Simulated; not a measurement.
C$_{2}$H$_{8}$BFSi: several calculations on one system

Part 1: Relaxation

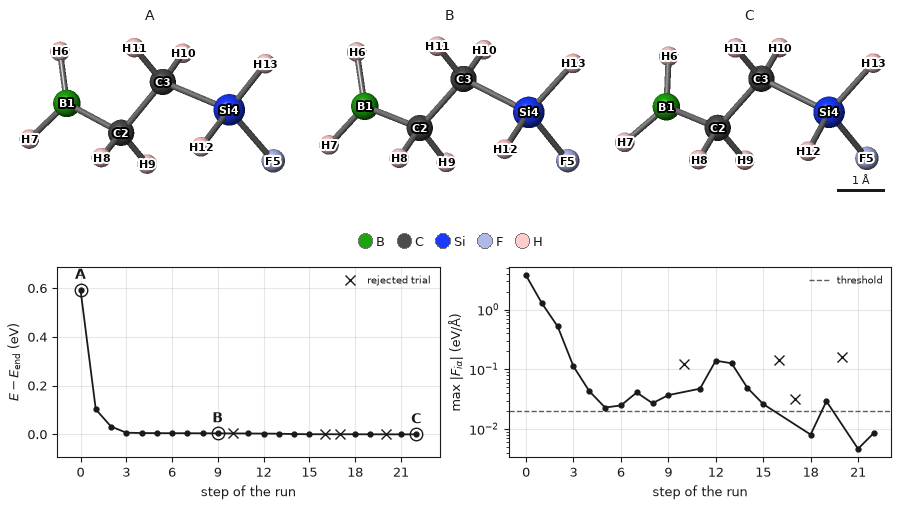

Frames of a relaxation of C2H8BFSi, marked on the history of the run. Style: ball-and-stick. Shown at a tilt.

The run was meant to prepare an end point of a later path (hydrogen shift) calculation, from a guessed geometry; whether the relaxed structure still is that end point isn't judged here.

All numbers below come from RKS PBE0-D4/def2-SVP.

Input
```yaml
crystal:
  periodic: [false, false, false]
  atoms:
    - { symbol: B, position_ang: [-0.4423, 1.8488, 1.1317] }
    - { symbol: C, position_ang: [-0.6629, 0.6228, 0.1682] }
    - { symbol: C, position_ang: [0.5833, -0.2163, 0.1201] }
    - { symbol: Si, position_ang: [0.4716, -1.6947, -0.9881] }
    - { symbol: F, position_ang: [0.0797, -1.1962, -2.5753] }
    - { symbol: H, position_ang: [0.5232, 2.1084, 1.6927] }
    - { symbol: H, position_ang: [-1.3632, 2.6498, 1.2588] }
    - { symbol: H, position_ang: [-1.4682, 0.0326, 0.5415] }
    - { symbol: H, position_ang: [-0.8995, 1.0034, -0.8107] }
    - { symbol: H, position_ang: [1.4688, 0.3866, -0.2275] }
    - { symbol: H, position_ang: [0.8528, -0.5836, 1.175] }
    - { symbol: H, position_ang: [-0.7039, -2.5159, -0.4816] }
    - { symbol: H, position_ang: [1.581, -2.4804, -0.9901] }
basis:
  gaussian: { orbitals: def2-SVP }
hamiltonian:
  xc: pbe0
  dispersion: d4
relax:
  f_tol: 0.02
  max_steps: 50
output:
  orbitals: {}
```

Launched with:
```bash
dft run input.yaml --threads 2 --pin off --max-ram 3072MiB --backend cpu --events-out ev --progress --plain --runs-dir out
```

Q: What happens along the run?

A: Over 18 accepted moves (22 points after the start) the energy falls by 0.593 eV. Largest force component: 3.8 eV/Å at the start, 0.0086 eV/Å at the end. The line search rejected the trial steps at points 10, 16, 17, 20 of the run, counted from 0. The forces were under the threshold at step 18 (counted from 0), but the run went on from there. The largest move after the best rigid fit is that of H6, 0.47 Å. Largest moves by element: H 0.47 Å, F 0.17 Å, C 0.14 Å, B 0.13 Å, Si 0.06 Å. Near-neighbour distances that change, for instance: Si4–H13 1.359 → 1.492 Å, Si4–F5 1.709 → 1.633 Å, B1–H6 1.146 → 1.213 Å, C3–H11 1.149 → 1.105 Å. Bond angles that change, for instance: B1–C2–C3 109.8° → 119.0°, B1–C2–H9 108.2° → 99.9°, H8–C2–H9 110.4° → 102.6°. From step 0 to 9: H13 moves most (0.16 Å), energy −0.589 eV. From step 9 to 22: H6 moves most (0.40 Å), energy −0.004 eV.

Part 2: Relaxation

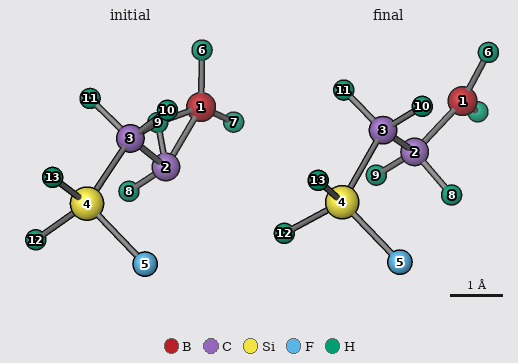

The structure of C2H8BFSi before (left) and after (right) a relaxation, at one scale.

A ball-and-stick model, seen from a free direction.

The run was meant to prepare an end point of a later path (hydrogen shift) calculation, from a guessed geometry; whether the relaxed structure still is that end point isn't judged here.

Theory: RKS PBE0-D4/def2-SVP.

The input:
```yaml
crystal:
  periodic: [false, false, false]
  atoms:
    - { symbol: B, position_ang: [-0.4423, 1.8488, 1.1317] }
    - { symbol: C, position_ang: [-0.6629, 0.6228, 0.1682] }
    - { symbol: C, position_ang: [0.5833, -0.2163, 0.1201] }
    - { symbol: Si, position_ang: [0.4716, -1.6947, -0.9881] }
    - { symbol: F, position_ang: [0.0797, -1.1962, -2.5753] }
    - { symbol: H, position_ang: [0.5232, 2.1084, 1.6927] }
    - { symbol: H, position_ang: [-1.3632, 2.6498, 1.2588] }
    - { symbol: H, position_ang: [-1.4682, 0.0326, 0.5415] }
    - { symbol: H, position_ang: [-0.11954, 0.76028, 0.84912] }
    - { symbol: H, position_ang: [1.4688, 0.3866, -0.2275] }
    - { symbol: H, position_ang: [0.8528, -0.5836, 1.175] }
    - { symbol: H, position_ang: [-0.7039, -2.5159, -0.4816] }
    - { symbol: H, position_ang: [1.581, -2.4804, -0.9901] }
basis:
  gaussian: { orbitals: def2-SVP }
hamiltonian:
  xc: pbe0
  dispersion: d4
relax:
  f_tol: 0.02
  max_steps: 50
output:
  orbitals: {}
```

Launched with:
```bash
dft run input.yaml --threads 2 --pin off --max-ram 3072MiB --backend cpu --events-out ev --progress --plain --runs-dir out
```

What changed between the two?

Answer. The largest move after the best rigid fit is that of H9, 1.48 Å. By element the largest moves are H 1.48 Å, F 0.38 Å, C 0.37 Å, B 0.13 Å, Si 0.11 Å. Near-neighbour distances that change, for instance: B1–H9 1.170 → 2.215 Å, C3–H9 1.407 → 2.200 Å, C2–H9 0.882 → 1.104 Å, Si4–H13 1.359 → 1.492 Å. Bonds break, among them: B1–H9 (1.17 → 2.22 Å). Bond angles that change, for instance: B1–C2–H9 47.2° → 111.7°, C3–C2–H9 66.5° → 112.1°, B1–C2–C3 109.8° → 119.2°. The energy falls by 136.1 kcal/mol in 25 accepted moves (27 points after the start). The largest force component goes from 13 to 0.012 eV/Å. The line search rejected the trial steps at points 9, 17 of the run, counted from 0. The run took 100 s on 2 threads of Intel(R) Xeon(R) Platinum 8488C (Sapphire Rapids), with other jobs on the host, peak memory 0.28 GiB.

Part 3: Path

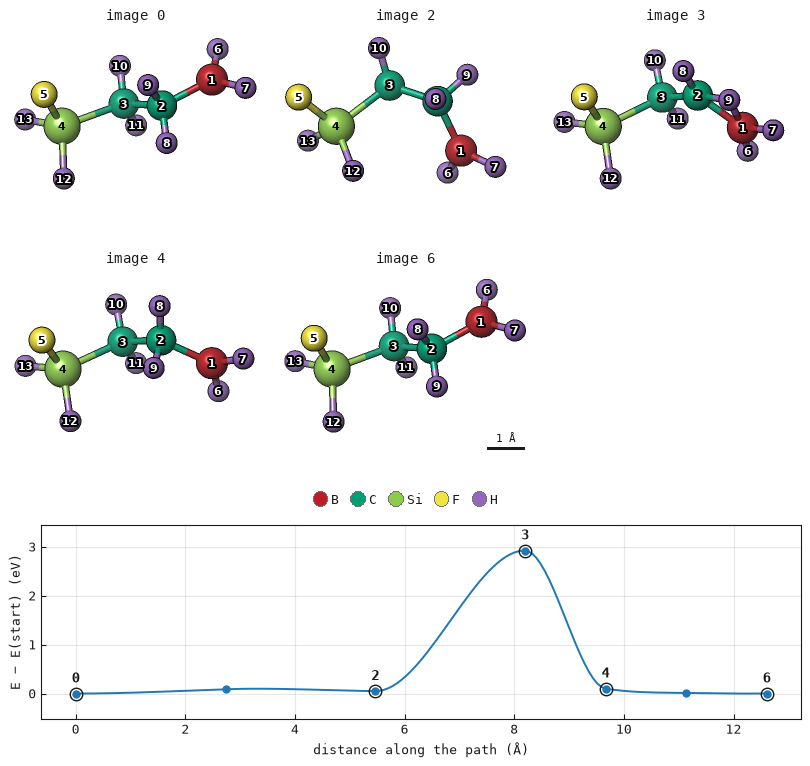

A search for the minimum-energy path of C2H8BFSi by the nudged elastic band. Images are numbered from 0 (start) to 6 (end). A ball-and-stick model, seen from a free direction.

Level of theory: RKS PBE0-D4/def2-SVP. Set-up: 5 movable images; climbing image; force threshold 0.03 eV/Å; iteration limit 60; starting path through a guess of the saddle point.

> Describe the mechanism and the energy profile.

The path has more than one stage, and so few images may leave a stage unresolved. No bond forms or breaks between the ends. Bond angles that change up to the highest image, for instance: C3–C2–H9 109.8° → 169.9°, B1–C2–H9 99.9° → 53.6°. The two ends have the same energy, and the highest point, image 3, lies 2.92 eV above the start. The band converged in 46 iterations. The largest component of the band force went from 270 to 0.018 eV/Å. The climbing image converged on the top of the path. Its vibrational analysis gives one imaginary mode (1566i cm⁻¹), as a transition state must have.
